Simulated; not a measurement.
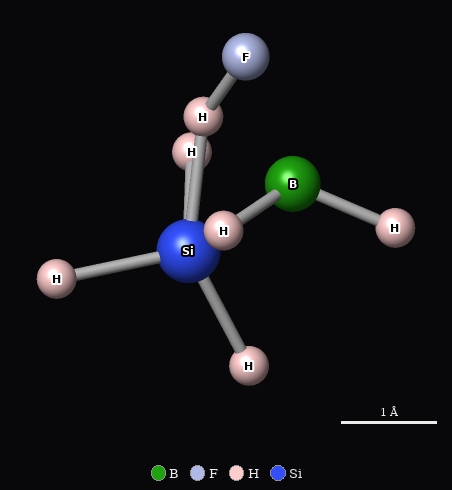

The structure as given in the input (ball-and-stick view, seen at a tilt).

# Geometry relaxation, with input and output: BSiH6F

BSiH6F, computed with RKS PBE0-D4/def2-SVP.

The input holds or restrains some coordinates. It belongs to a series of runs on one base structure; here: pulled along the bonds that form and break, towards end A.

Input
```yaml
crystal:
  periodic: [false, false, false]
  atoms:
    - { symbol: B, position_ang: [0.0, 0.0, 0.0] }
    - { symbol: F, position_ang: [0.0, 0.0, 1.67] }
    - { symbol: H, position_ang: [1.0305, 0.0, -0.595] }
    - { symbol: H, position_ang: [-1.0305, 0.0, -0.595] }
    - { symbol: Si, position_ang: [0.094, -2.1331, 0.7095] }
    - { symbol: H, position_ang: [-0.6959, -2.9783, -0.1812] }
    - { symbol: H, position_ang: [1.4817, -2.5871, 0.7061] }
    - { symbol: H, position_ang: [-0.4425, -2.2202, 2.0645] }
    - { symbol: H, position_ang: [0.047, -1.0657, 1.6785] }
basis:
  gaussian: { orbitals: def2-SVP }
hamiltonian:
  xc: pbe0
  dispersion: d4
relax:
  f_tol: 0.15
  max_steps: 25
  restrain:
    - { distance: [0, 4], at: 3.15, k: 30.0 }
    - { distance: [8, 1], at: 2.12, k: 30.0 }
    - { distance: [0, 1], at: 1.32, k: 30.0 }
    - { distance: [8, 4], at: 1.46, k: 30.0 }
output:
  orbitals: {}
```

Launch command:
```bash
dft run input.yaml --threads 1 --pin off --max-ram 2048MiB --backend cpu --events-out ev --progress --plain --runs-dir out
```

The program's output
```
The last accepted step is kept in [file] (removed where the run ends without a failure and the disk answers)
Engine: dft, x86_64-unknown-linux-gnu
Functional definition: PBE0
  parameter a = 0.25
  parameter kappa = 0.804
  parameter beta = 0.06672455060314922
  exchange = (1 - a)*pbe_x(kappa = kappa, mu = beta*pi^2/3) + a*exact_x
  correlation = pbe_c(beta = beta)
806 factors; integrals over basis functions are off by at most 3.9e-4 eV
mean field evaluation 1: about -11350.7147 eV, gradient 1.9e1 eV
mean field evaluation 2: about -11350.9384 eV, gradient 1.8e1 eV
mean field evaluation 4: about -11351.7643 eV, gradient 1.3e0 eV
mean field evaluation 8: about -11351.7882 eV, gradient 1.4e-2 eV
mean field -11351.78817129 eV, -417.1705207764 hartree, gradient 2.8e-5 eV, S^2 0.000000; 0 other end points of the search recorded, 0 dependent functions left out
the calculation of the forces begins
reference -11351.78819556 eV, -417.1705216683 hartree; 17, 17 occupied and 59, 59 virtual orbitals, 806 factors
relax step   1: F+E_penalty+E_count = -11351.89708769 eV  Δ(F+E_penalty+E_count) = +0.000e0 eV  max|allowed force component| = 6.724e0 eV/Å  E_restraint = 30.63250497 eV  max|allowed force component, restraints' pulls added| = 3.567e1 eV/Å  Δτ_max = 0.0000 Å  (24 SCF iters, accepted)
  distance B 0 - Si 4 = 2.2500 Å
  distance H 8 - F 1 = 1.0668 Å
  distance B 0 - F 1 = 1.6700 Å
  distance H 8 - Si 4 = 1.4424 Å
these checks for a lower state are left out or cut short: starts, cluster_reference, orbital_swaps, neighbouring_geometries, increment
806 factors; integrals over basis functions are off by at most 3.7e-4 eV
mean field evaluation 16: about -11350.4705 eV, gradient 1.8e1 eV
mean field -11351.99877968 eV, -417.1782604922 hartree, gradient 1.7e-5 eV, S^2 0.000000; 0 other end points of the search recorded, 0 dependent functions left out
[... from here on the field's lines of each further geometry are left out, up to the last ...]
relax step   2: F+E_penalty+E_count = -11352.10539798 eV  Δ(F+E_penalty+E_count) = -2.083e-1 eV  max|allowed force component| = 3.582e0 eV/Å  E_restraint = 14.42036844 eV  max|allowed force component, restraints' pulls added| = 2.562e1 eV/Å  Δτ_max = 0.1987 Å  (33 SCF iters, accepted)
relax step   3: F+E_penalty+E_count = -11352.58805067 eV  Δ(F+E_penalty+E_count) = -4.827e-1 eV  max|allowed force component| = 2.666e0 eV/Å  E_restraint = 5.15580174 eV  max|allowed force component, restraints' pulls added| = 1.534e1 eV/Å  Δτ_max = 0.1949 Å  (34 SCF iters, accepted)
relax step   4: F+E_penalty+E_count = -11353.15257612 eV  Δ(F+E_penalty+E_count) = -5.645e-1 eV  max|allowed force component| = 2.532e0 eV/Å  E_restraint = 0.82509145 eV  max|allowed force component, restraints' pulls added| = 6.722e0 eV/Å  Δτ_max = 0.1948 Å  (34 SCF iters, accepted)
relax step   5: F+E_penalty+E_count = -11354.37915561 eV  Δ(F+E_penalty+E_count) = -1.227e0 eV  max|allowed force component| = 2.163e0 eV/Å  E_restraint = 0.07056918 eV  max|allowed force component, restraints' pulls added| = 2.163e0 eV/Å  Δτ_max = 0.1946 Å  (28 SCF iters, accepted)
relax step   6: F+E_penalty+E_count = -11355.26604190 eV  Δ(F+E_penalty+E_count) = -8.869e-1 eV  max|allowed force component| = 1.860e0 eV/Å  E_restraint = 0.02413553 eV  max|allowed force component, restraints' pulls added| = 2.090e0 eV/Å  Δτ_max = 0.1937 Å  (26 SCF iters, accepted)
relax step   7: F+E_penalty+E_count = -11355.96275774 eV  Δ(F+E_penalty+E_count) = -6.967e-1 eV  max|allowed force component| = 1.200e0 eV/Å  E_restraint = 0.01489960 eV  max|allowed force component, restraints' pulls added| = 1.200e0 eV/Å  Δτ_max = 0.1918 Å  (26 SCF iters, accepted)
relax step   8: F+E_penalty+E_count = -11356.37201759 eV  Δ(F+E_penalty+E_count) = -4.093e-1 eV  max|allowed force component| = 4.447e-1 eV/Å  E_restraint = 0.00893381 eV  max|allowed force component, restraints' pulls added| = 5.854e-1 eV/Å  Δτ_max = 0.2000 Å  (26 SCF iters, accepted)
the calculation of the forces begins
reference -11356.35415900 eV, -417.3383177299 hartree; 17, 17 occupied and 59, 59 virtual orbitals, 806 factors
relax step   9: F+E_penalty+E_count = -11356.44853921 eV  Δ(F+E_penalty+E_count) = -7.652e-2 eV  max|allowed force component| = 5.544e-1 eV/Å  E_restraint = 0.00858541 eV  max|allowed force component, restraints' pulls added| = 8.228e-2 eV/Å  Δτ_max = 0.1189 Å  (27 SCF iters, accepted)
```

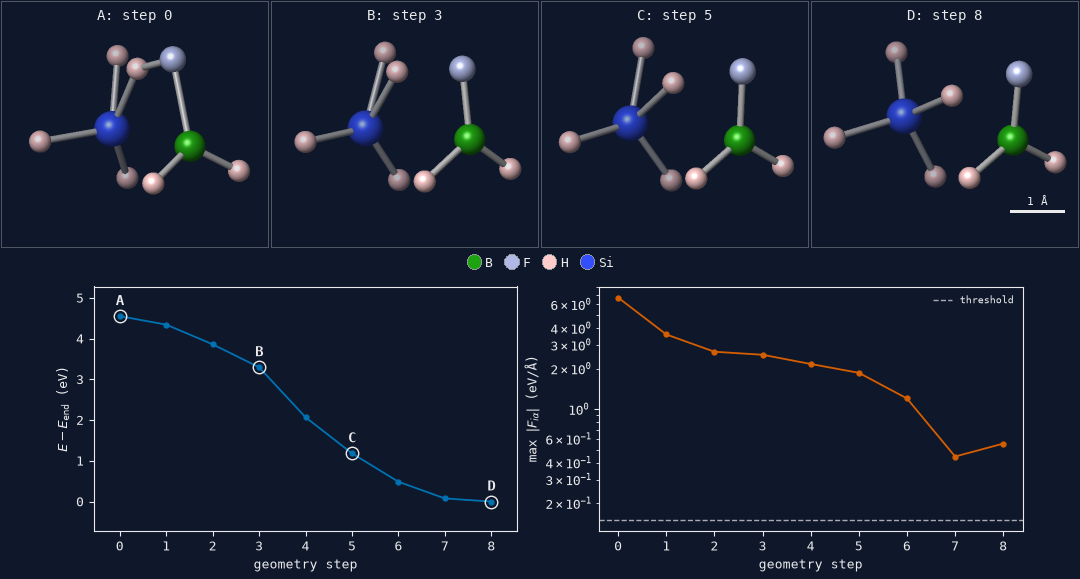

Frames of the restrained relaxation (ball-and-stick view, seen at a tilt) above the curves, on which the letters mark them (the first geometry is step 0 here and step 1 in the log).

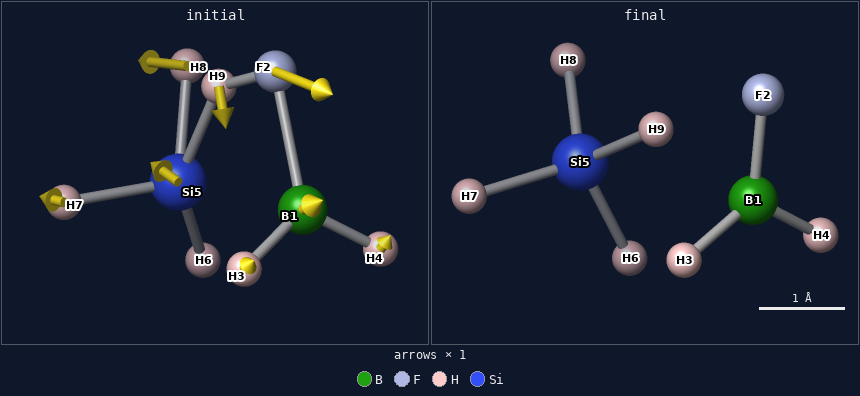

Before (left) and after (right) the restrained relaxation, at one scale (ball-and-stick view, seen at a tilt). The yellow arrows give the displacements, at true length. The largest move after the best rigid fit is that of F2, 1.12 Å. By element the largest moves are F 1.12 Å, H 0.96 Å, Si 0.55 Å, B 0.42 Å. Among the contacts that change: F2–H9 1.067 → 2.136 Å, B1–F2 1.670 → 1.322 Å, Si5–H9 1.442 → 1.478 Å, Si5–H8 1.460 → 1.495 Å. Bonds break: F2–H9 (1.07 → 2.14 Å). Among the angles that change: H8–Si5–H9 53.7° → 106.7°, H6–Si5–H9 145.1° → 110.5°, H7–Si5–H9 105.2° → 108.5°. The energy falls by 4.551 eV in 8 geometry steps. Largest force component: 6.7 eV/Å at the start, 0.55 eV/Å at the end. (Atoms are counted from 1 in the order of the input.)

```
  distance B 0 - Si 4 = 3.1510 Å
  distance H 8 - F 1 = 2.1357 Å
  distance B 0 - F 1 = 1.3221 Å
  distance H 8 - Si 4 = 1.4779 Å
806 factors; integrals over basis functions are off by at most 7.4e-4 eV
mean field -11356.35413270 eV, -417.3383167634 hartree, gradient 7.7e-6 eV, S^2 0.000000; 1 other end points of the search recorded, 0 dependent functions left out
the calculation of the forces begins
reference -11356.35415900 eV, -417.3383177299 hartree; 17, 17 occupied and 59, 59 virtual orbitals, 806 factors
Total energy: -11356.44856551 eV, -417.3417871052 hartree
Atom 0 at    -0.014625     0.408565     0.034059 Å, force     0.056308    -0.077040    -0.147640 eV/Å
Atom 1 at     0.012845     1.030576     1.200405 Å, force    -0.031591     0.554447     0.132253 eV/Å
Atom 2 at     1.037033     0.233095    -0.541578 Å, force    -0.003552    -0.033713     0.020360 eV/Å
Atom 3 at    -1.087148     0.170936    -0.470757 Å, force    -0.048139     0.015240     0.018716 eV/Å
Atom 4 at     0.106808    -2.575519     1.038552 Å, force    -0.001209    -0.508455     0.031834 eV/Å
Atom 5 at    -0.694390    -3.038139    -0.132668 Å, force     0.002514     0.065531     0.030539 eV/Å
Atom 6 at     1.533030    -2.965677     0.858329 Å, force     0.019523    -0.011054     0.020621 eV/Å
Atom 7 at    -0.445332    -3.143520     2.306495 Å, force     0.031551    -0.016766    -0.067204 eV/Å
Atom 8 at     0.036079    -1.104716     1.164564 Å, force    -0.025405     0.011810    -0.039478 eV/Å
Dipole moment:    -0.000640    -0.245406    -0.044433 e Å
```

Trajectory as extended XYZ (Å, eV, eV/Å), 9 frames, from step=1 to step=9
```
9
Properties=species:S:1:pos:R:3:forces:R:3 step=1 energy=-11351.89709
B     0.0000    0.0000    0.0000    0.0857  -4.3155   0.4543
F     0.0000    0.0000    1.6700    0.2064   4.1076   1.0319
H     1.0305    0.0000   -0.5950    0.6309   1.1138   0.4348
H    -1.0305    0.0000   -0.5950   -0.6473   1.0102   0.4883
Si    0.0940   -2.1331    0.7095    0.8038  -3.7758  -6.7244
H    -0.6959   -2.9783   -0.1812   -0.5108  -0.7098   0.0324
H     1.4817   -2.5871    0.7061    0.5835  -0.5162   0.3573
H    -0.4425   -2.2202    2.0645   -0.1264  -0.0918   1.1389
H     0.0470   -1.0657    1.6785   -1.0258   3.1774   2.7864
9
Properties=species:S:1:pos:R:3:forces:R:3 step=2 energy=-11352.10540
B    -0.0053    0.1509    0.0143    0.3061  -3.5819   2.0901
F    -0.0019    0.1813    1.5938   -0.0691   3.1305  -1.2807
H     1.0354    0.0211   -0.5852    0.2312   0.9730   0.4458
H    -1.0388    0.0194   -0.5857   -0.3856   0.8671   0.4337
Si    0.1078   -2.3303    0.7297    0.9861  -0.3836  -2.1855
H    -0.7145   -3.0111   -0.1942   -1.1792  -0.7768  -0.6530
H     1.5078   -2.6083    0.7116    1.1111  -0.8522   0.2724
H    -0.4456   -2.2294    2.0852   -0.1964  -0.8214   1.4879
H     0.0393   -1.1781    1.6879   -0.8041   1.4452  -0.6108
9
Properties=species:S:1:pos:R:3:forces:R:3 step=3 energy=-11352.58805
B    -0.0073    0.2449    0.0493    0.2993  -2.6664   2.0648
F    -0.0063    0.3556    1.5066   -0.1474   2.5223  -2.5555
H     1.0334    0.0309   -0.5774   -0.1402   0.9660   0.6003
H    -1.0386    0.0280   -0.5782   -0.0276   0.8533   0.5813
Si    0.1232   -2.4517    0.7553    0.6474  -0.1082  -0.0873
H    -0.7293   -3.0163   -0.2038   -1.3136  -0.3615  -0.9973
H     1.5237   -2.6186    0.7139    1.4440  -0.8150   0.1699
H    -0.4480   -2.2438    2.1038   -0.3588  -1.7301   1.5757
H     0.0335   -1.3133    1.6880   -0.4031   1.3397  -1.3520
9
Properties=species:S:1:pos:R:3:forces:R:3 step=4 energy=-11353.15258
B    -0.0085    0.3245    0.0762    0.2091  -2.5317  -0.6151
F    -0.0110    0.5181    1.3994   -0.0955   1.7979  -0.4814
H     1.0277    0.0511   -0.5645   -0.2563   0.9653   0.6626
H    -1.0358    0.0458   -0.5654    0.1247   0.8740   0.6466
Si    0.1370   -2.5705    0.8006    0.1391  -0.5785   0.3988
H    -0.7532   -3.0113   -0.2243   -0.8133   0.1238  -0.7206
H     1.5537   -2.6339    0.7166    1.2031  -0.6498   0.0805
H    -0.4573   -2.2955    2.1395   -0.4033  -2.2593   1.3829
H     0.0318   -1.4128    1.6793   -0.1075   2.2584  -1.3543
9
Properties=species:S:1:pos:R:3:forces:R:3 step=5 energy=-11354.37916
B    -0.0087    0.2948    0.0579    0.0589  -0.8699  -0.0936
F    -0.0156    0.6985    1.3265   -0.0280   0.8932  -0.3658
H     1.0360    0.1141   -0.5468   -0.0025   0.3046   0.3279
H    -1.0494    0.1024   -0.5478   -0.0312   0.2684   0.3282
Si    0.1418   -2.6929    0.8760   -0.1558   0.6133   0.6710
H    -0.7789   -2.9785   -0.2505    0.0488   0.1653   0.0702
H     1.6042   -2.6851    0.7296    0.1890  -0.5921   0.0313
H    -0.4612   -2.4590    2.2266   -0.1714  -2.1627   0.7092
H     0.0161   -1.3787    1.5858    0.0921   1.3799  -1.6783
9
Properties=species:S:1:pos:R:3:forces:R:3 step=6 energy=-11355.26604
B    -0.0090    0.3138    0.0521   -0.0022  -0.4321   0.3884
F    -0.0172    0.8095    1.2935   -0.0046   0.5953  -0.5471
H     1.0403    0.1303   -0.5272    0.0848   0.1623   0.1764
H    -1.0552    0.1165   -0.5281   -0.0864   0.1460   0.1777
Si    0.1348   -2.7002    0.9243   -0.2416   1.3650   0.7412
H    -0.7667   -2.9727   -0.2323    0.1518  -0.0992   0.1695
H     1.6065   -2.7386    0.7398   -0.0150  -0.6863   0.0498
H    -0.4741   -2.6408    2.2922    0.0178  -1.8598   0.2392
H     0.0249   -1.3022    1.4432    0.0954   0.8089  -1.3951
9
Properties=species:S:1:pos:R:3:forces:R:3 step=7 energy=-11355.96276
B    -0.0108    0.3430    0.0501    0.0009  -0.2554   0.3231
F    -0.0194    0.9039    1.2605    0.0016   0.4963  -0.4034
H     1.0451    0.1487   -0.5120    0.0551   0.1031   0.1138
H    -1.0622    0.1339   -0.5137   -0.0657   0.0882   0.1108
Si    0.1250   -2.6484    0.9590   -0.1600   0.8206   0.7389
H    -0.7472   -2.9980   -0.2028    0.1369  -0.1002   0.1714
H     1.5965   -2.8192    0.7548   -0.2108  -0.5080   0.0882
H    -0.4763   -2.8284    2.3323    0.2176  -1.1996  -0.2647
H     0.0337   -1.2199    1.3291    0.0245   0.5550  -0.8780
9
Properties=species:S:1:pos:R:3:forces:R:3 step=8 energy=-11356.37202
B     0.0133    0.3940    0.0466   -0.1114  -0.0106  -0.1111
F     0.0094    0.9931    1.2312   -0.0103   0.4441  -0.0819
H     1.0616    0.3268   -0.5673   -0.0548  -0.0946   0.1663
H    -1.0491    0.0845   -0.4566    0.0715   0.1103   0.0829
Si    0.0966   -2.6001    0.9985   -0.0266  -0.1598   0.4447
H    -0.7321   -3.0764   -0.1488    0.0532   0.0587   0.0775
H     1.5394   -2.9408    0.8261   -0.0882  -0.1093   0.0073
H    -0.4517   -3.0268    2.3284    0.0957  -0.3718  -0.2106
H    -0.0031   -1.1386    1.1995    0.0709   0.1329  -0.3752
9
Properties=species:S:1:pos:R:3:forces:R:3 step=9 energy=-11356.44854
B    -0.0146    0.4086    0.0341    0.0563  -0.0770  -0.1476
F     0.0128    1.0306    1.2004   -0.0316   0.5544   0.1323
H     1.0370    0.2331   -0.5416   -0.0036  -0.0337   0.0204
H    -1.0871    0.1709   -0.4708   -0.0481   0.0152   0.0187
Si    0.1068   -2.5755    1.0386   -0.0012  -0.5085   0.0318
H    -0.6944   -3.0381   -0.1327    0.0025   0.0655   0.0305
H     1.5330   -2.9657    0.8583    0.0195  -0.0111   0.0206
H    -0.4453   -3.1435    2.3065    0.0316  -0.0168  -0.0672
H     0.0361   -1.1047    1.1646   -0.0254   0.0118  -0.0395
```

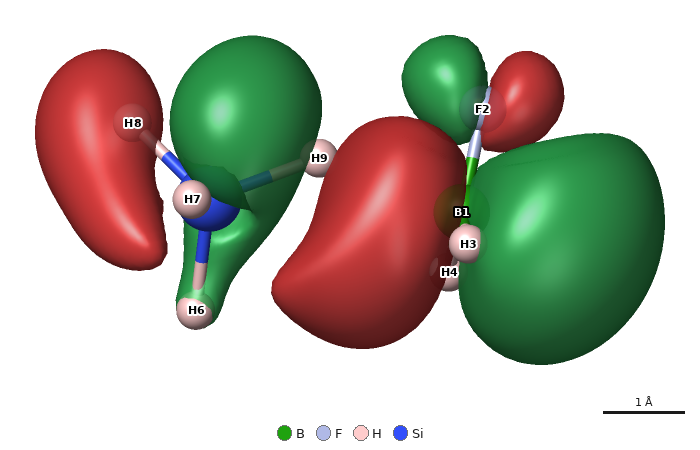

The LUMO at ±0.06 Å⁻³ᐟ² (green and red are the two phases), seen at a tilt. Its weight (Hirshfeld) is mainly on B1 (50 %), Si5 (15 %) and F2 (10 %). Its energy is −0.71 eV.

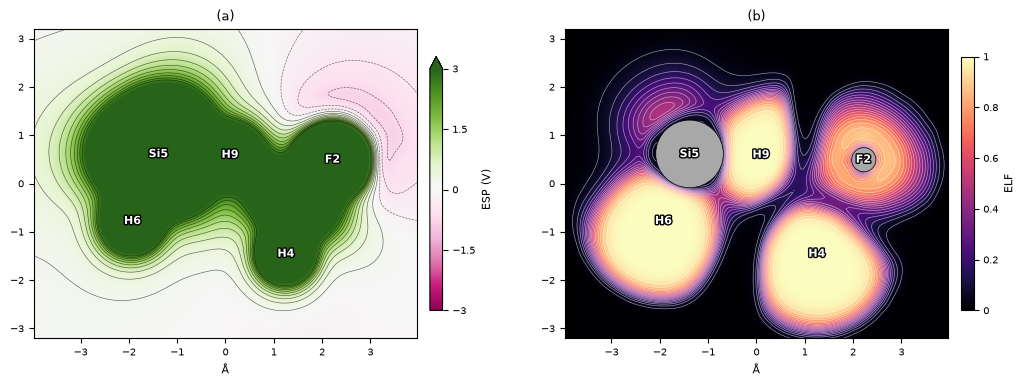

(a) molecular electrostatic potential; (b) electron localisation function on the plane of atoms H6, Si5 and H9. Grey discs, where drawn, cover atomic cores. Si–H (1.48 Å): the ELF climbs to about 1 towards the hydrogen, as it does in any bond to H.

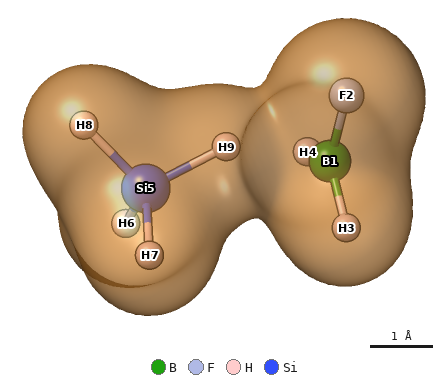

Isosurface of the electron density at 0.05 e/Å³ (orange), seen at a tilt. At this value the surface is in one piece. On the grid the lowest density along these lines, outside the cores, is 0.2 e/Å³ (B···H, 1.89 Å), 1.4 e/Å³ (B–F, 1.32 Å), 1.2 e/Å³ (B–H, 1.21 Å) and 0.75 e/Å³ (Si–H, 1.48 Å).

Results in brief

- outcome: converged under the restraints of the input
- total energy: −11356.4486 eV
- mean-field energy: −11356.3542 eV
- largest force (length of the vector) at the end, held atoms and coordinates included: 0.571 eV/Å
- hardware: 1 thread of Intel Xeon (Sapphire Rapids), 64 GiB of memory available, shared host
- wall time: 19 s
- peak memory: 0.18 GiB
